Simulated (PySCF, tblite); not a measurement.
# C8H9N: protonation, part 3 of 4

tblite 0.8.0 and PySCF 2.14.0. Atoms count from 0. Earlier steps stand in the parts before.

### Step 15. Vibrational analysis with GFN2-xTB

What the job is given:

```
{"job": {"kind": "ir", "xc": "GFN2-xTB", "basis": "xTB"}, "charge": 1, "multiplicity": 1}
C     -2.771181     0.097447     0.032107
C     -2.090707     1.112584     0.592518
C     -0.608298     1.160230     0.606271
C      0.060693     0.000954    -0.045777
N      1.354164    -0.039813    -0.081579
C      2.581642     0.578884     0.248485
C      2.525895    -0.727957    -0.475601
C     -0.716160    -1.038193    -0.617341
C     -2.075517    -0.986994    -0.578304
H     -3.849065     0.085404     0.032400
H     -2.599866     1.942421     1.058044
H     -0.264545     1.247243     1.645206
H      2.863099     0.594207     1.294714
H      2.844752     1.477841    -0.296276
H      2.764372    -1.640764     0.056910
H      2.747273    -0.758432    -1.535555
H     -0.202603    -1.865249    -1.083119
H     -2.652101    -1.785397    -1.020945
H     -0.278595     2.092804     0.130064
```

The log of the run:

```text
mode    cm-1     km/mol
  1      75.1      0.15
  2     120.7     10.30
  3     136.9      0.11
  4     156.5      0.09
  5     250.8      3.09
  6     381.2      1.55
  7     417.3      0.08
  8     489.5      0.47
  9     503.0      7.22
 10     561.2      0.46
 11     693.1      3.24
 12     734.3     60.65
 13     785.0      5.57
 14     815.0      0.76
 15     887.7     10.30
 16     917.1      6.95
 17     927.3      1.04
 18     942.0      0.08
 19     961.4      8.32
 20     972.8      0.03
 21    1014.8     11.57
 22    1051.5      3.09
 23    1074.0      6.23
 24    1080.2      1.55
 25    1091.8      0.83
 26    1092.5      1.47
 27    1097.2      3.80
 28    1101.1      0.06
 29    1168.1      6.41
 30    1175.7     11.22
 31    1224.3      5.75
 32    1254.1     17.97
 33    1327.2      0.45
 34    1331.8     57.75
 35    1348.6     46.65
 36    1405.9     38.88
 37    1411.9     13.34
 38    1444.0     65.64
 39    1519.9    276.53
 40    1631.4     35.44
 41    1736.0    270.71
 42    2900.2      2.89
 43    2936.6      2.61
 44    3055.2      0.12
 45    3059.2      0.03
 46    3060.5      0.05
 47    3074.3      0.01
 48    3096.1      0.77
 49    3099.8      0.42
 50    3106.5      1.42
 51    3120.5      0.08
ZPE 411.628  H(298)-E 436.047  G(298)-E 325.306 kJ/mol  S 371.43 J/(mol K)
```

Hardware: 1 thread of Intel Xeon 6975P-C, shared host.

Which atoms move in the most intense modes:

| cm⁻¹ | km/mol | atoms |
| --- | --- | --- |
| 734 | 60.6 | H10 32 %, H9 16 %, H17 13 %, C3 12 % |
| 1332 | 57.8 | H18 23 %, H11 23 %, C2 10 % |
| 1349 | 46.6 | H18 23 %, H11 23 %, H9 13 %, C0 11 % |
| 1406 | 38.9 | C7 26 %, C3 15 %, C8 12 % |
| 1444 | 65.6 | H12 17 %, H13 17 %, H14 17 %, H15 17 % |
| 1520 | 276.5 | C8 39 %, C7 27 %, C0 17 % |
| 1631 | 35.4 | C1 34 %, C0 31 %, C7 14 %, C8 12 % |
| 1736 | 270.7 | N4 56 %, C3 31 % |

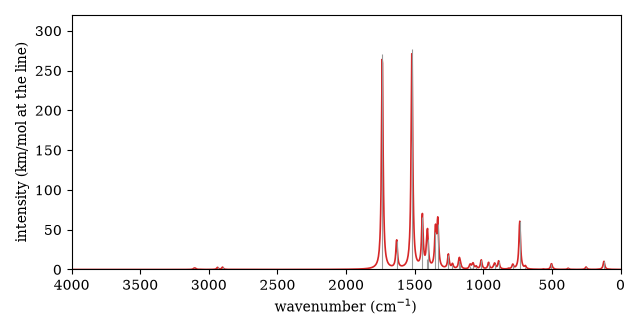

The infrared spectrum from these modes, unscaled. Lines are broadened to a width of 14 cm⁻¹ (Lorentzian).

### Step 16. Optimising the geometry at PBE0-D3(BJ)/def2-SVP

This step treats C8H10N+, `C1=CCC(=[N+]2CC2)C=C1`.

The job, as its differences from that of step 15:

```diff
@@ -1,2 +1,2 @@
-{"job": {"kind": "ir", "xc": "GFN2-xTB", "basis": "xTB"}, "charge": 1, "multiplicity": 1}
+{"job": {"xc": "PBE0", "basis": "def2-SVP", "d3": "d3bj", "grid": 1, "kind": "geom"}, "charge": 1, "multiplicity": 1}
 C     -2.771181     0.097447     0.032107
```

The log of the run:

```text
step   0  E = -364.63997843  max force = 0.009779
step   1  E = -364.64176353  max force = 0.002311
step   2  E = -364.64178293  max force = 0.000179
step   3  E = -364.64178296  max force = 0.000032
optimisation converged
```

Run time: 35 s. Hardware: 1 thread of Intel Xeon 6975P-C, shared host; peak memory 0.77 GiB.

The steps of the relaxation:

| step | energy from step 0 (eV) | largest force component (eV/Å) |
| --- | --- | --- |
| 0 | 0.0000 | 0.5029 |
| 1 | -0.0486 | 0.1188 |
| 2 | -0.0491 | 0.0092 |
| 3 | -0.0491 | 0.0016 |

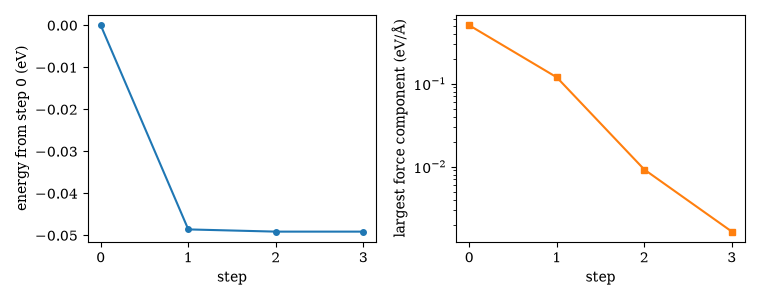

Energy and largest force along the relaxation.

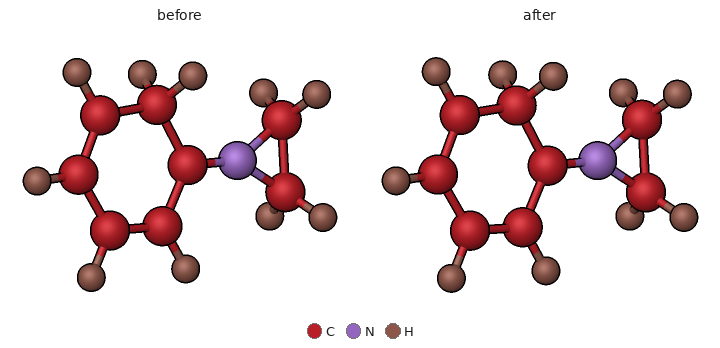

Before and after, at one scale.

Distances of close pairs at the start and the end, largest changes first:

| bond | before (Å) | after (Å) | change (Å) |
| --- | --- | --- | --- |
| C8–H17 | 1.080 | 1.094 | +0.014 |
| C1–H10 | 1.079 | 1.093 | +0.014 |
| C0–C8 | 1.426 | 1.439 | +0.014 |
| C0–H9 | 1.078 | 1.091 | +0.013 |
| C5–H12 | 1.084 | 1.097 | +0.013 |
| C5–H13 | 1.084 | 1.097 | +0.013 |
| C6–H15 | 1.083 | 1.096 | +0.013 |
| C6–H14 | 1.083 | 1.096 | +0.013 |

The final coordinates are the input of the step that follows.

| at the end point | value |
| --- | --- |
| point group (found at 0.08 Å tolerance) | Cs |
| rotational constants (GHz, main isotopes) | 4.223, 1.106, 0.892 |

### Step 17. Single point (C8H10N+, C1=CCC(=[N+]2CC2)C=C1): wB97X-D3(BJ)/def2-TZVP

Geometry: PBE0-D3(BJ)/def2-SVP.

What the job is given:

```
{"job": {"kind": "sp", "xc": "wB97X", "basis": "def2-TZVP", "d3": "d3bj", "grid": 2}, "charge": 1, "multiplicity": 1}
C     -2.787248     0.105934     0.037299
C     -2.100014     1.123259     0.595542
C     -0.615787     1.154855     0.599802
C      0.061280    -0.006172    -0.051570
N      1.361334    -0.037931    -0.082066
C      2.589961     0.588615     0.252814
C      2.537315    -0.730079    -0.475356
C     -0.711334    -1.054344    -0.625713
C     -2.076154    -0.985484    -0.574935
H     -3.878209     0.095209     0.041322
H     -2.616909     1.963273     1.066496
H     -0.253120     1.243267     1.642498
H      2.867345     0.594768     1.313716
H      2.851892     1.492147    -0.310680
H      2.774941    -1.646478     0.077087
H      2.760329    -0.748508    -1.548347
H     -0.203105    -1.896476    -1.098073
H     -2.656525    -1.798233    -1.020863
H     -0.265809     2.090349     0.121514
```

The log of the run:

```text
coarse grid: 15952 points
cycle   1  E = -365.5906803695  dE =  2.417e+00  |g| = 4.134e-01  |ddm| = 3.410e+00
cycle   2  E = -365.6240139672  dE = -3.333e-02  |g| = 3.098e-01  |ddm| = 8.003e-01
cycle   3  E = -365.6458341128  dE = -2.182e-02  |g| = 8.571e-02  |ddm| = 2.427e-01
cycle   4  E = -365.6474359776  dE = -1.602e-03  |g| = 3.719e-02  |ddm| = 1.188e-01
cycle   5  E = -365.6477306304  dE = -2.947e-04  |g| = 5.639e-03  |ddm| = 3.943e-02
cycle   6  E = -365.6477441716  dE = -1.354e-05  |g| = 3.185e-03  |ddm| = 1.019e-02
cycle   7  E = -365.6477483743  dE = -4.203e-06  |g| = 1.005e-03  |ddm| = 4.204e-03
final grid: 154376 points
cycle   8  E = -365.6180427522  dE = -6.733e-05  |g| = 2.782e-03  |ddm| = 6.203e-02
cycle   9  E = -365.6180444457  dE = -1.693e-06  |g| = 1.423e-03  |ddm| = 5.962e-03
cycle  10  E = -365.6180449159  dE = -4.702e-07  |g| = 3.699e-04  |ddm| = 1.242e-03
cycle  11  E = -365.6180449623  dE = -4.645e-08  |g| = 1.573e-04  |ddm| = 5.797e-04
cycle  12  E = -365.6180449700  dE = -7.630e-09  |g| = 6.188e-05  |ddm| = 1.504e-04
converged SCF energy = -365.6180449700
```

Run time: 25 s. Hardware: 1 thread of Intel Xeon 6975P-C, shared host; peak memory 1.6 GiB.

### Step 18. Single point (C₈H₁₀N+, C1=CCC(=[N+]2CC2)C=C1): wB97X-D3(BJ)/def2-TZVP in diethylether

Geometry: PBE0-D3(BJ)/def2-SVP.

The job, as its differences from that of step 17:

```diff
@@ -1,2 +1,2 @@
-{"job": {"kind": "sp", "xc": "wB97X", "basis": "def2-TZVP", "d3": "d3bj", "grid": 2}, "charge": 1, "multiplicity": 1}
+{"job": {"kind": "sp", "xc": "wB97X", "basis": "def2-TZVP", "d3": "d3bj", "grid": 2, "solvent": "diethylether"}, "charge": 1, "multiplicity": 1}
 C     -2.787248     0.105934     0.037299
```

The log of the run:

```text
final grid: 154376 points
cycle   1  E = -365.6797401859  dE = -3.520e-04  |g| = 1.735e-02  |ddm| = 1.655e-01
cycle   2  E = -365.6797594977  dE = -1.931e-05  |g| = 1.701e-02  |ddm| = 4.025e-02
cycle   3  E = -365.6798276101  dE = -6.811e-05  |g| = 2.446e-03  |ddm| = 1.116e-02
cycle   4  E = -365.6798304656  dE = -2.856e-06  |g| = 1.215e-03  |ddm| = 5.703e-03
cycle   5  E = -365.6798313844  dE = -9.188e-07  |g| = 5.024e-04  |ddm| = 2.631e-03
cycle   6  E = -365.6798315815  dE = -1.971e-07  |g| = 2.297e-04  |ddm| = 1.019e-03
cycle   7  E = -365.6798316399  dE = -5.837e-08  |g| = 9.361e-05  |ddm| = 7.068e-04
cycle   8  E = -365.6798316492  dE = -9.330e-09  |g| = 1.871e-05  |ddm| = 3.181e-04
converged SCF energy = -365.6798316492
```

It took 25 s on 1 thread of Intel Xeon 6975P-C, shared host; peak memory 1.8 GiB.

### Step 19. Single point (C₈H₁₀N+, C1=CCC(=[N+]2CC2)C=C1): wB97X-D3(BJ)/def2-TZVP in chloroform

Geometry: PBE0-D3(BJ)/def2-SVP.

The job, as its differences from that of step 18:

```diff
@@ -1,2 +1,2 @@
-{"job": {"kind": "sp", "xc": "wB97X", "basis": "def2-TZVP", "d3": "d3bj", "grid": 2, "solvent": "diethylether"}, "charge": 1, "multiplicity": 1}
+{"job": {"kind": "sp", "xc": "wB97X", "basis": "def2-TZVP", "d3": "d3bj", "grid": 2, "solvent": "chloroform"}, "charge": 1, "multiplicity": 1}
 C     -2.787248     0.105934     0.037299
```

The log of the run:

```text
final grid: 154376 points
cycle   1  E = -365.6816670849  dE = -3.835e-04  |g| = 1.799e-02  |ddm| = 1.713e-01
cycle   2  E = -365.6816893974  dE = -2.231e-05  |g| = 1.753e-02  |ddm| = 4.208e-02
cycle   3  E = -365.6817618233  dE = -7.243e-05  |g| = 2.579e-03  |ddm| = 1.153e-02
cycle   4  E = -365.6817650488  dE = -3.225e-06  |g| = 1.281e-03  |ddm| = 6.035e-03
cycle   5  E = -365.6817660740  dE = -1.025e-06  |g| = 5.269e-04  |ddm| = 2.759e-03
cycle   6  E = -365.6817662930  dE = -2.191e-07  |g| = 2.416e-04  |ddm| = 1.074e-03
cycle   7  E = -365.6817663580  dE = -6.499e-08  |g| = 9.822e-05  |ddm| = 7.457e-04
cycle   8  E = -365.6817663684  dE = -1.034e-08  |g| = 1.983e-05  |ddm| = 3.324e-04
cycle   9  E = -365.6817663689  dE = -5.764e-10  |g| = 1.093e-05  |ddm| = 9.373e-05
converged SCF energy = -365.6817663689
```

Wall time 26 s (1 thread of Intel Xeon 6975P-C, shared host); peak memory 1.8 GiB.

### Step 20. Relaxing the molecule with GFN2-xTB

This step treats C₈H₁₀N+, `C1=CC(N2CC2)=CC[CH+]1`.

What the job is given:

```
{"job": {"kind": "relax", "xc": "GFN2-xTB", "basis": "xTB"}, "charge": 1, "multiplicity": 1}
C     -2.657600     0.188700    -0.141900
C     -1.953800     1.114900     0.602600
C     -0.563200     0.912600     0.843200
C      0.073100    -0.176200     0.270500
N      1.424500    -0.417900     0.565000
C      2.425700     0.578700     0.315700
C      2.387100    -0.665700    -0.493400
C     -0.648500    -1.096400    -0.471200
C     -2.013100    -0.916800    -0.685900
H     -3.751900     0.342100    -0.297900
H     -2.446700     1.973600     1.053000
H     -0.019900     1.625500     1.442100
H      3.174800     0.709500     1.129700
H      2.140900     1.504800    -0.189300
H      3.091100    -1.466200    -0.297800
H      2.044400    -0.574300    -1.502100
H     -0.151700    -1.968600    -0.898200
H     -2.584600    -1.643400    -1.288700
H     -1.699900     1.708400    -0.207400
```

The log of the run:

```text
step      E/eV     max force
  0    -669.94620    3.575
  1    -670.29752    1.493
  2    -670.41419    1.336
  3    -670.55695    0.952
  4    -670.60466    0.804
  5    -670.64184    0.443
  6    -670.65817    0.408
  7    -670.67381    0.413
  8    -670.69177    0.402
  9    -670.70681    0.371
 10    -670.71988    0.319
 11    -670.73609    0.298
 12    -670.75720    0.382
 13    -670.77837    0.322
 14    -670.79301    0.226
 15    -670.80191    0.202
 16    -670.80853    0.201
 17    -670.81587    0.182
 18    -670.82459    0.188
 19    -670.83296    0.238
 20    -670.84091    0.249
 21    -670.84871    0.230
 22    -670.85901    0.250
 23    -670.86670    0.194
 24    -670.87274    0.159
 25    -670.87679    0.157
 26    -670.88048    0.139
 27    -670.88343    0.115
 28    -670.88543    0.108
 29    -670.88686    0.096
 30    -670.88817    0.093
 31    -670.88974    0.119
 32    -670.89098    0.104
 33    -670.89218    0.117
 34    -670.89323    0.097
 35    -670.89435    0.092
 36    -670.89543    0.092
 37    -670.89635    0.083
 38    -670.89710    0.071
 39    -670.89774    0.071
 40    -670.89825    0.067
 41    -670.89866    0.065
 42    -670.89908    0.066
 43    -670.89964    0.061
 44    -670.90033    0.089
 45    -670.90103    0.083
 46    -670.90170    0.067
 47    -670.90247    0.078
 48    -670.90344    0.085
 49    -670.90443    0.095
 50    -670.90513    0.068
 51    -670.90557    0.045
 52    -670.90593    0.040
 53    -670.90634    0.057
 54    -670.90670    0.058
 55    -670.90695    0.033
 56    -670.90714    0.030
 57    -670.90730    0.043
 58    -670.90745    0.038
 59    -670.90757    0.029
 60    -670.90769    0.028
 61    -670.90781    0.031
 62    -670.90795    0.037
 63    -670.90806    0.034
 64    -670.90815    0.031
 65    -670.90825    0.024
 66    -670.90835    0.025
 67    -670.90844    0.026
 68    -670.90852    0.020
 69    -670.90858    0.017
 70    -670.90863    0.017
 71    -670.90867    0.013
 72    -670.90870    0.013
 73    -670.90872    0.013
 74    -670.90874    0.013
 75    -670.90876    0.012
 76    -670.90877    0.006
```

Relaxation path: (not every step is listed)

| step | energy from step 0 (eV) | largest force (eV/Å) |
| --- | --- | --- |
| 0 | 0.0000 | 3.5753 |
| 1 | -0.3513 | 1.4929 |
| 2 | -0.4680 | 1.3357 |
| 3 | -0.6108 | 0.9517 |
| 4 | -0.6585 | 0.8036 |
| 5 | -0.6956 | 0.4427 |
| 6 | -0.7120 | 0.4077 |
| 7 | -0.7276 | 0.4132 |
| 8 | -0.7456 | 0.4016 |
| 14 | -0.8468 | 0.2261 |
| 20 | -0.8947 | 0.2487 |
| 26 | -0.9343 | 0.1387 |
| 32 | -0.9448 | 0.1040 |
| 38 | -0.9509 | 0.0707 |
| 44 | -0.9541 | 0.0888 |
| 50 | -0.9589 | 0.0683 |
| 56 | -0.9609 | 0.0299 |
| 62 | -0.9618 | 0.0375 |
| 68 | -0.9623 | 0.0205 |
| 71 | -0.9625 | 0.0134 |
| 72 | -0.9625 | 0.0130 |
| 73 | -0.9625 | 0.0125 |
| 74 | -0.9625 | 0.0128 |
| 75 | -0.9626 | 0.0117 |
| 76 | -0.9626 | 0.0058 |

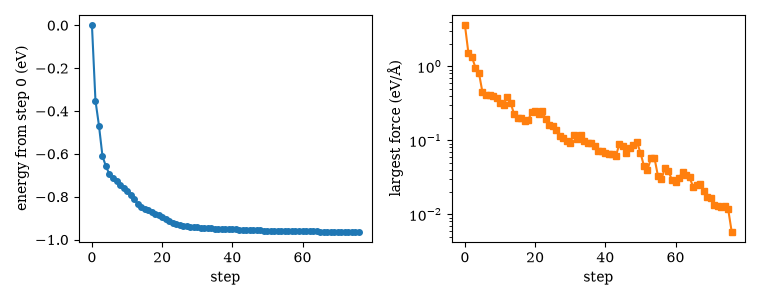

Energy and largest force along the relaxation.

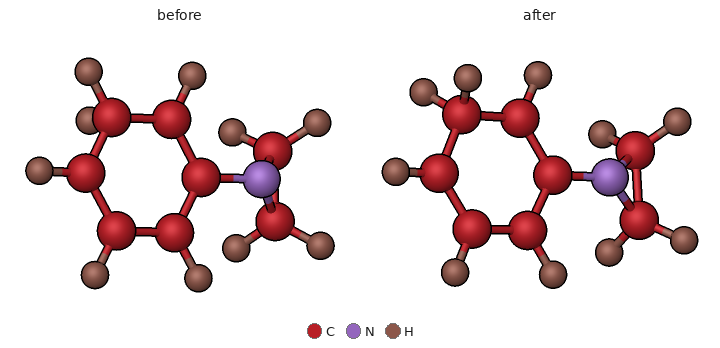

Before and after, at one scale.

Close pairs (by a distance rule), those that changed most:

| bond | before (Å) | after (Å) | change (Å) |
| --- | --- | --- | --- |
| C0–C1 | 1.381 | 1.456 | +0.075 |
| C1–H18 | 1.036 | 1.103 | +0.067 |
| C3–N4 | 1.404 | 1.340 | -0.064 |
| C3–C7 | 1.385 | 1.423 | +0.038 |
| C0–H9 | 1.116 | 1.079 | -0.037 |
| C5–H12 | 1.114 | 1.082 | -0.032 |
| C1–C2 | 1.426 | 1.454 | +0.028 |
| N4–C6 | 1.452 | 1.427 | -0.025 |

The next job starts from the end point, and lists it.

### Step 21. Harmonic vibrations with GFN2-xTB

What the job is given:

```
{"job": {"kind": "ir", "xc": "GFN2-xTB", "basis": "xTB"}, "charge": 1, "multiplicity": 1}
C     -2.731242     0.167444    -0.197757
C     -2.007210     1.227279     0.489246
C     -0.567480     1.071441     0.618067
C      0.092360    -0.051812     0.122525
N      1.393120    -0.266077     0.364186
C      2.565945     0.545008     0.309629
C      2.484971    -0.752991    -0.415142
C     -0.687426    -1.043769    -0.534422
C     -2.061927    -0.928943    -0.684311
H     -3.799406     0.264075    -0.313944
H     -2.444466     1.375431     1.491695
H     -0.004630     1.841540     1.124852
H      3.140396     0.603129     1.224160
H      2.528092     1.465622    -0.260859
H      3.002515    -1.614322    -0.015023
H      2.389145    -0.744717    -1.494690
H     -0.176130    -1.914406    -0.919921
H     -2.600941    -1.713164    -1.193632
H     -2.244920     2.202546     0.033107
```

The log of the run:

```text
mode    cm-1     km/mol
  1     105.5      4.21
  2     109.4      2.10
  3     161.4      1.41
  4     205.6     24.22
  5     229.1     35.78
  6     378.7     11.71
  7     414.6      1.25
  8     474.2      1.75
  9     489.6     12.26
 10     564.9      0.53
 11     675.4     59.67
 12     712.3      9.21
 13     754.8      1.19
 14     788.8     13.41
 15     806.0     18.75
 16     904.7      1.66
 17     938.0      1.63
 18     939.5      0.84
 19     967.3      2.04
 20     969.9     35.34
 21     981.8      0.28
 22    1000.7      8.19
 23    1043.8      9.01
 24    1069.6     27.27
 25    1091.8      2.77
 26    1093.3      5.15
 27    1097.2     30.32
 28    1118.7      0.63
 29    1131.1      9.51
 30    1171.4      4.10
 31    1210.0    195.81
 32    1228.5    102.39
 33    1243.9     10.48
 34    1328.6     14.71
 35    1356.7      4.17
 36    1413.0     24.54
 37    1425.8      4.46
 38    1446.1     36.99
 39    1493.9     22.20
 40    1519.3     20.90
 41    1605.4    476.70
 42    2823.9     34.86
 43    2887.2     49.69
 44    3048.9      4.61
 45    3051.3     17.83
 46    3076.6      0.72
 47    3085.4      3.62
 48    3090.3      2.90
 49    3091.9      2.73
 50    3101.3      3.18
 51    3109.8      7.76
ZPE 406.892  H(298)-E 431.245  G(298)-E 321.034 kJ/mol  S 369.65 J/(mol K)
```

Hardware: 1 thread of Intel Xeon 6975P-C, shared host.

Which atoms move in the most intense modes:

| cm⁻¹ | km/mol | atoms |
| --- | --- | --- |
| 229 | 35.8 | H10 26 %, C2 24 %, H18 24 % |
| 675 | 59.7 | C1 27 %, H9 25 % |
| 970 | 35.3 | C1 19 %, C0 15 %, C2 14 % |
| 1210 | 195.8 | H18 15 %, H10 14 %, C5 13 %, C6 13 % |
| 1228 | 102.4 | H18 33 %, H10 31 % |
| 1446 | 37.0 | C8 16 %, C7 12 %, H15 12 %, H14 12 % |
| 1605 | 476.7 | N4 39 %, C3 35 % |
| 2887 | 49.7 | H18 57 %, H10 38 % |

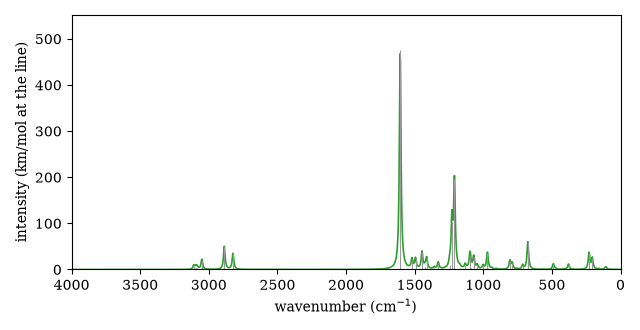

The infrared spectrum from these modes, unscaled. Lines are broadened to a width of 14 cm⁻¹ (Lorentzian).

### Step 22. Geometry optimisation at PBE0-D3(BJ)/def2-SVP

This step treats C₈H₁₀N+, `C1=CC(N2CC2)=CC[CH+]1`.

The job, as its differences from that of step 21:

```diff
@@ -1,2 +1,2 @@
-{"job": {"kind": "ir", "xc": "GFN2-xTB", "basis": "xTB"}, "charge": 1, "multiplicity": 1}
+{"job": {"xc": "PBE0", "basis": "def2-SVP", "d3": "d3bj", "grid": 1, "kind": "geom"}, "charge": 1, "multiplicity": 1}
 C     -2.731242     0.167444    -0.197757
```

The log of the run:

```text
step   0  E = -364.60452774  max force = 0.011029
step   1  E = -364.60728842  max force = 0.002741
step   2  E = -364.60743044  max force = 0.000842
step   3  E = -364.60745418  max force = 0.000469
step   4  E = -364.60745622  max force = 0.000207
optimisation converged
```

Run time: 47 s. Hardware: 1 thread of Intel Xeon 6975P-C, shared host; peak memory 0.77 GiB.

Relaxation path:

| step | energy from step 0 (eV) | largest force component (eV/Å) |
| --- | --- | --- |
| 0 | 0.0000 | 0.5671 |
| 1 | -0.0751 | 0.1409 |
| 2 | -0.0790 | 0.0433 |
| 3 | -0.0796 | 0.0241 |
| 4 | -0.0797 | 0.0106 |

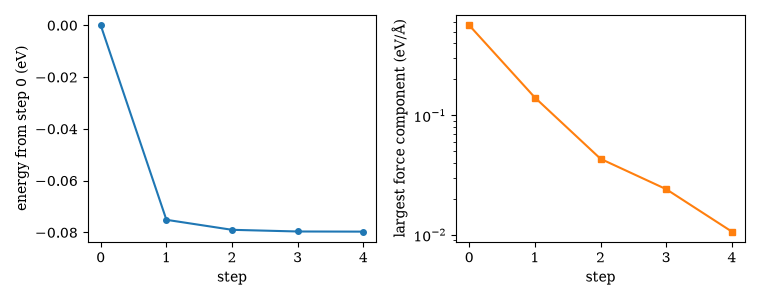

Energy and force, step by step.

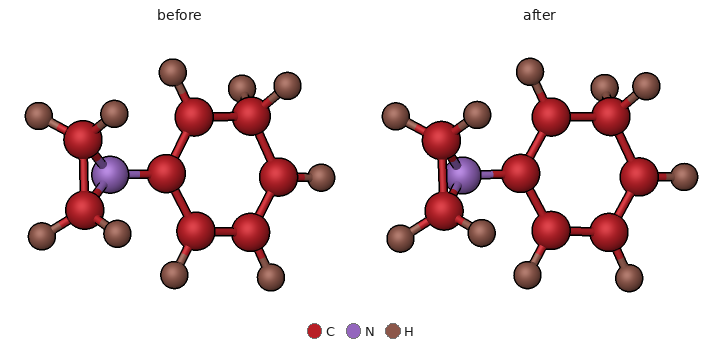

Before and after, at one scale.

Close pairs (by a distance rule), those that changed most:

| bond | before (Å) | after (Å) | change (Å) |
| --- | --- | --- | --- |
| C3–N4 | 1.340 | 1.361 | +0.021 |
| C7–C8 | 1.387 | 1.402 | +0.015 |
| C0–H9 | 1.079 | 1.093 | +0.014 |
| C1–H10 | 1.104 | 1.118 | +0.014 |
| C7–H16 | 1.081 | 1.095 | +0.014 |
| C5–H13 | 1.084 | 1.097 | +0.014 |
| C6–H15 | 1.084 | 1.097 | +0.013 |
| C2–H11 | 1.080 | 1.093 | +0.013 |

The final coordinates are the input of the step that follows.

| at the end point | value |
| --- | --- |
| point group (found at 0.08 Å tolerance) | C1 |
| rotational constants (GHz, main isotopes) | 4.168, 1.133, 0.923 |

(Part 3 of 4 ends here.)
